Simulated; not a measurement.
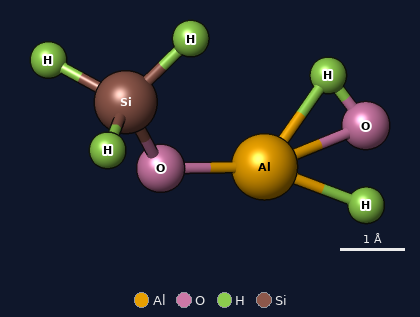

Figure 1. The input geometry (ball-and-stick view, seen at a tilt). Sticks mark near contacts. Bond lengths as drawn: Al–H 1.76 to 1.91 Å, Al–O 1.78 to 1.98 Å, H–O 1.01 Å, H–Si 1.46 Å and O–Si 1.68 Å.

## Geometry relaxation, with input and output: AlSiH₅O₂ (part 1 of 2)

AlSiH₅O₂, computed with RKS PBE/def2-SVP.

The input holds or restrains some coordinates. It belongs to a series of runs on one base structure; here: pulled along the bonds that form and break, towards end B.

### Output
```
The last accepted step is kept in [file] (removed where the run ends without a failure and the disk answers)
Engine: dft, aarch64-unknown-linux-gnu
Functional definition: PBE
  parameter kappa = 0.804
  parameter beta = 0.06672455060314922
  exchange = pbe_x(kappa = kappa, mu = beta*pi^2/3)
  correlation = pbe_c(beta = beta)
965 factors; their error is unknown
mean field evaluation 1: about -18615.8682 eV, gradient 8.2e1 eV
mean field evaluation 2: about -18488.2100 eV, gradient 2.3e2 eV
mean field evaluation 4: about -18624.1316 eV, gradient 4.7e1 eV
mean field evaluation 8: about -18628.8485 eV, gradient 3.0e-1 eV
mean field evaluation 16: about -18628.7937 eV, gradient 5.5e-5 eV
mean field -18628.79374287 eV, -684.5955430007 hartree, gradient 2.2e-5 eV, S^2 0.000000; 0 other end points of the search recorded, 0 dependent functions left out
the calculation of the forces begins
reference -18628.79378587 eV, -684.5955445806 hartree; 24, 24 occupied and 65, 65 virtual orbitals, 965 factors
relax step   1: F+E_penalty+E_count = -18628.79374287 eV  Δ(F+E_penalty+E_count) = +0.000e0 eV  max|allowed force component| = 1.479e0 eV/Å  E_restraint = 32.05884354 eV  max|allowed force component, restraints' pulls added| = 4.809e1 eV/Å  Δτ_max = 0.0000 Å  (28 SCF iters, accepted)
  distance O 1 - H 3 = 1.3803 Å
  distance Al 0 - O 1 = 1.9800 Å
  distance Al 0 - H 3 = 1.7600 Å
these checks for a lower state are left out or cut short: starts, cluster_reference, orbital_swaps, neighbouring_geometries, increment
965 factors; their error is unknown
mean field -18628.34750516 eV, -684.5791440671 hartree, gradient 9.3e-6 eV, S^2 0.000000; 0 other end points of the search recorded, 0 dependent functions left out
[... from here on the field's lines of each further geometry are left out, up to the last ...]
relax step   2: F+E_penalty+E_count = -18628.34750516 eV  Δ(F+E_penalty+E_count) = +4.462e-1 eV  max|allowed force component| = 4.105e0 eV/Å  E_restraint = 16.63576816 eV  max|allowed force component, restraints' pulls added| = 3.079e1 eV/Å  Δτ_max = 0.1998 Å  (36 SCF iters, accepted)
relax step   3: F+E_penalty+E_count = -18627.94040244 eV  Δ(F+E_penalty+E_count) = +4.071e-1 eV  max|allowed force component| = 9.734e0 eV/Å  E_restraint = 5.78404842 eV  max|allowed force component, restraints' pulls added| = 1.340e1 eV/Å  Δτ_max = 0.1948 Å  (36 SCF iters, accepted)
relax step   4: F+E_penalty+E_count = -18629.14177774 eV  Δ(F+E_penalty+E_count) = -1.201e0 eV  max|allowed force component| = 6.891e0 eV/Å  E_restraint = 1.06820275 eV  max|allowed force component, restraints' pulls added| = 6.176e0 eV/Å  Δτ_max = 0.1934 Å  (35 SCF iters, accepted)
relax step   5: F+E_penalty+E_count = -18630.68851022 eV  Δ(F+E_penalty+E_count) = -1.547e0 eV  max|allowed force component| = 2.324e0 eV/Å  E_restraint = 0.01109953 eV  max|allowed force component, restraints' pulls added| = 2.171e0 eV/Å  Δτ_max = 0.1943 Å  (35 SCF iters, accepted)
relax step   6: F+E_penalty+E_count = -18631.02818064 eV  Δ(F+E_penalty+E_count) = -3.397e-1 eV  max|allowed force component| = 1.714e0 eV/Å  E_restraint = 0.01238965 eV  max|allowed force component, restraints' pulls added| = 2.206e0 eV/Å  Δτ_max = 0.1942 Å  (35 SCF iters, accepted)
relax step   7: F+E_penalty+E_count = -18631.28388831 eV  Δ(F+E_penalty+E_count) = -2.557e-1 eV  max|allowed force component| = 8.300e-1 eV/Å  E_restraint = 0.00568439 eV  max|allowed force component, restraints' pulls added| = 6.918e-1 eV/Å  Δτ_max = 0.1997 Å  (34 SCF iters, accepted)
relax step   8: F+E_penalty+E_count = -18631.39551328 eV  Δ(F+E_penalty+E_count) = -1.116e-1 eV  max|allowed force component| = 6.855e-1 eV/Å  E_restraint = 0.00966227 eV  max|allowed force component, restraints' pulls added| = 7.658e-1 eV/Å  Δτ_max = 0.2000 Å  (34 SCF iters, accepted)
relax step   9: F+E_penalty+E_count = -18631.42416276 eV  Δ(F+E_penalty+E_count) = -2.865e-2 eV  max|allowed force component| = 1.835e0 eV/Å  E_restraint = 0.01205419 eV  max|allowed force component, restraints' pulls added| = 1.777e0 eV/Å  Δτ_max = 0.1973 Å  (34 SCF iters, accepted)
relax step  10: F+E_penalty+E_count = -18631.59061614 eV  Δ(F+E_penalty+E_count) = -1.665e-1 eV  max|allowed force component| = 4.704e-1 eV/Å  E_restraint = 0.00620283 eV  max|allowed force component, restraints' pulls added| = 2.691e-1 eV/Å  Δτ_max = 0.1992 Å  (34 SCF iters, accepted)
relax step  11: F+E_penalty+E_count = -18631.63833218 eV  Δ(F+E_penalty+E_count) = -4.772e-2 eV  max|allowed force component| = 6.973e-1 eV/Å  E_restraint = 0.00459052 eV  max|allowed force component, restraints' pulls added| = 2.173e-1 eV/Å  Δτ_max = 0.2000 Å  (33 SCF iters, accepted)
relax step  12: F+E_penalty+E_count = -18631.60081037 eV  Δ(F+E_penalty+E_count) = +3.752e-2 eV  max|allowed force component| = 1.322e0 eV/Å  E_restraint = 0.00324934 eV  max|allowed force component, restraints' pulls added| = 1.672e0 eV/Å  Δτ_max = 0.1965 Å  (35 SCF iters, rejected (line search))
relax step  13: F+E_penalty+E_count = -18631.65199584 eV  Δ(F+E_penalty+E_count) = -1.366e-2 eV  max|allowed force component| = 6.939e-1 eV/Å  E_restraint = 0.00532819 eV  max|allowed force component, restraints' pulls added| = 1.265e-1 eV/Å  Δτ_max = 0.0982 Å  (28 SCF iters, accepted)
relax step  14: F+E_penalty+E_count = -18631.65000321 eV  Δ(F+E_penalty+E_count) = +1.993e-3 eV  max|allowed force component| = 8.599e-1 eV/Å  E_restraint = 0.00268571 eV  max|allowed force component, restraints' pulls added| = 6.313e-1 eV/Å  Δτ_max = 0.0998 Å  (27 SCF iters, accepted)
the calculation of the forces begins
reference -18631.66522035 eV, -684.7010678516 hartree; 24, 24 occupied and 65, 65 virtual orbitals, 965 factors
relax step  15: F+E_penalty+E_count = -18631.66517846 eV  Δ(F+E_penalty+E_count) = -1.518e-2 eV  max|allowed force component| = 5.967e-1 eV/Å  E_restraint = 0.00707303 eV  max|allowed force component, restraints' pulls added| = 4.893e-2 eV/Å  Δτ_max = 0.1061 Å  (28 SCF iters, accepted)
  distance O 1 - H 3 = 0.9910 Å
  distance Al 0 - O 1 = 2.9704 Å
  distance Al 0 - H 3 = 2.7645 Å
965 factors; their error is unknown
mean field evaluation 128: about -18631.7232 eV, gradient 9.7e-2 eV
```

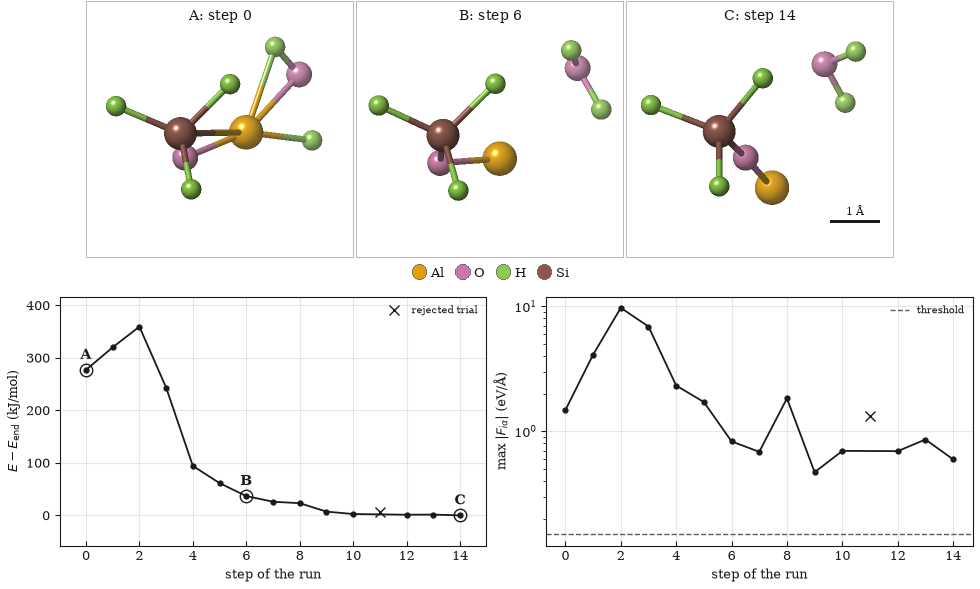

Figure 2. Frames of the restrained relaxation (ball-and-stick view, seen at a tilt) above the curves, on which the letters mark them (the first geometry is step 0 here and step 1 in the log).

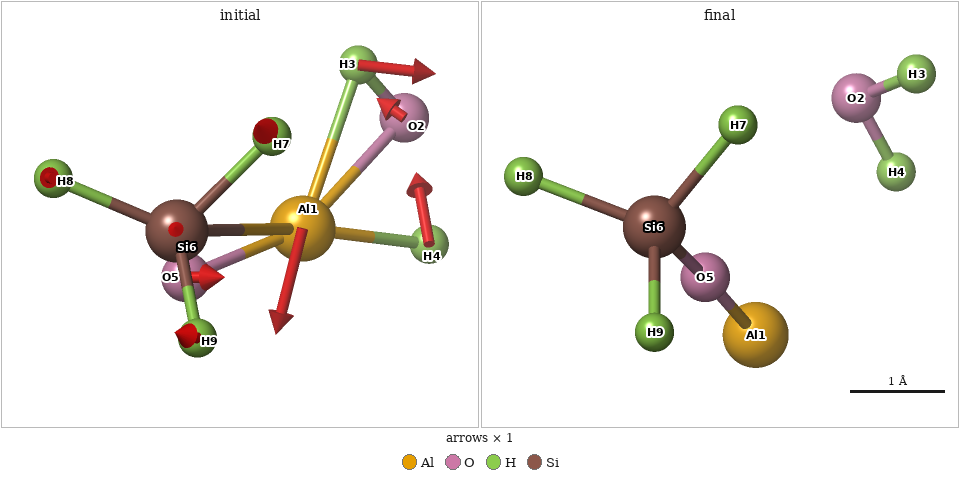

Figure 3. Before (left) and after (right) the restrained relaxation, at one scale (ball-and-stick view, seen at a tilt). The red arrows give the displacements, at true length. The largest move after the best rigid fit is that of Al1, 1.18 Å. Largest moves by element: Al 1.18 Å, H 0.95 Å, O 0.49 Å, Si 0.14 Å. Among the contacts that change: Al1–H3 1.911 → 3.309 Å, Al1–H4 1.760 → 2.764 Å, Al1–O2 1.980 → 2.970 Å, O2–H4 1.380 → 0.991 Å. New bonds form: O2–H4 (1.38 → 0.99 Å). Bonds break: Al1–H4 (1.76 → 2.76 Å), Al1–O2 (1.98 → 2.97 Å). Among the angles that change: Al1–O5–Si6 125.0° → 177.9°. After 14 geometry steps the energy has fallen by 277.1 kJ/mol. The largest force component goes from 1.5 to 0.6 eV/Å. The line search rejected the trial step at point 11 (counted from 0) and went back. (Atoms are counted from 1 in the order of the input.)

```
mean field -18631.66517846 eV, -684.7010663123 hartree, gradient 1.5e-5 eV, S^2 0.000000; 1 other end points of the search recorded, 0 dependent functions left out
the calculation of the forces begins
reference -18631.66522035 eV, -684.7010678516 hartree; 24, 24 occupied and 65, 65 virtual orbitals, 965 factors
Total energy: -18631.66522035 eV, -684.7010678516 hartree
Atom 0 at     0.063678     0.489098    -1.081517 Å, force     0.011347    -0.024231     0.167253 eV/Å
Atom 1 at     1.066860     0.198080     1.699187 Å, force     0.277039     0.154290    -0.596723 eV/Å
Atom 2 at     1.104163    -0.773943     1.794633 Å, force     0.029110    -0.000115    -0.021732 eV/Å
Atom 3 at     1.803900     0.386632     1.064067 Å, force    -0.325423    -0.133654     0.455680 eV/Å
Atom 4 at    -1.392946    -0.439355    -0.910136 Å, force     0.028469     0.025255    -0.003442 eV/Å
Atom 5 at    -2.807964    -1.313504    -0.801723 Å, force    -0.003798    -0.032092    -0.020549 eV/Å
Atom 6 at    -2.641472    -2.469008     0.151579 Å, force    -0.001192     0.001619     0.009483 eV/Å
Atom 7 at    -3.939201    -0.450663    -0.309760 Å, force    -0.001659     0.013048     0.007623 eV/Å
Atom 8 at    -3.184217    -1.869038    -2.150829 Å, force    -0.013893    -0.004120     0.002408 eV/Å
Dipole moment:     0.307556    -0.229722     0.062382 e Å
```

### Trajectory as extended XYZ (Å, eV, eV/Å), 15 frames, from step=1 to step=15
```
9
Properties=species:S:1:pos:R:3:forces:R:3 step=1 energy=-18628.79374
Al    0.0000    0.0000    0.0000    0.9187   0.6468  -1.4789
O     1.2704    0.0000    1.5187   -0.8180   0.7636   0.0180
H     0.3609   -0.2814    1.8559    0.2564  -0.7028   0.8465
H     1.7458    0.0000    0.2228   -0.7929  -0.4942  -0.2686
O    -1.5415    0.0000   -0.8900    0.8987   0.0534   0.9850
Si   -2.6907   -1.2238   -0.8267    0.1902   0.6131  -0.2860
H    -2.2881   -2.2198    0.1620    0.1820  -0.7164   0.6428
H    -3.9833   -0.6595   -0.4496   -0.7578   0.2409   0.2455
H    -2.8007   -1.8572   -2.1376   -0.0772  -0.4045  -0.7044
9
Properties=species:S:1:pos:R:3:forces:R:3 step=2 energy=-18628.34751
Al   -0.1724    0.0059   -0.1009    4.1050   0.5757   0.9313
O     1.3531    0.0002    1.5542    0.3442   0.5967  -1.1068
H     0.3819   -0.2811    1.8555    1.7835  -0.2065  -1.0531
H     1.8638   -0.0039    0.3110   -2.6411  -0.6402   2.7826
O    -1.5799    0.0057   -0.9111   -2.5116   0.3893  -1.3342
Si   -2.6962   -1.2257   -0.8288   -0.4711   0.0448  -0.3439
H    -2.2868   -2.2243    0.1662    0.1741  -0.5532   0.5169
H    -3.9892   -0.6581   -0.4478   -0.7046   0.1901   0.2356
H    -2.8015   -1.8604   -2.1428   -0.0784  -0.3968  -0.6285
9
Properties=species:S:1:pos:R:3:forces:R:3 step=3 energy=-18627.94040
Al   -0.3346    0.0145   -0.2084    9.7344   0.6301   4.6738
O     1.4812    0.0005    1.5840   -0.0772  -0.0789  -1.5365
H     0.4200   -0.2767    1.8289    3.6252   0.5109  -2.0002
H     1.9326   -0.0123    0.4525   -3.0312  -0.5329   4.2547
O    -1.6346    0.0128   -0.9448   -8.4331   0.7382  -5.0691
Si   -2.7076   -1.2309   -0.8328   -1.1705  -0.5710  -0.3652
H    -2.2852   -2.2283    0.1701    0.1686  -0.3927   0.3933
H    -3.9963   -0.6568   -0.4454   -0.7138   0.1287   0.2397
H    -2.8026   -1.8646   -2.1486   -0.1023  -0.4324  -0.5907
```

The PBE/def2-SVP relaxation behind this (9 atoms in its input) took 19 s of wall time on 2 threads of Arm Neoverse V2, with a peak memory of 0.12 GiB. Command: `dft run input.yaml --threads 2 --pin off --max-ram 3072MiB --backend cpu --events-out ev --progress --plain --runs-dir out`. The host was shared with other jobs. The program was a development build.
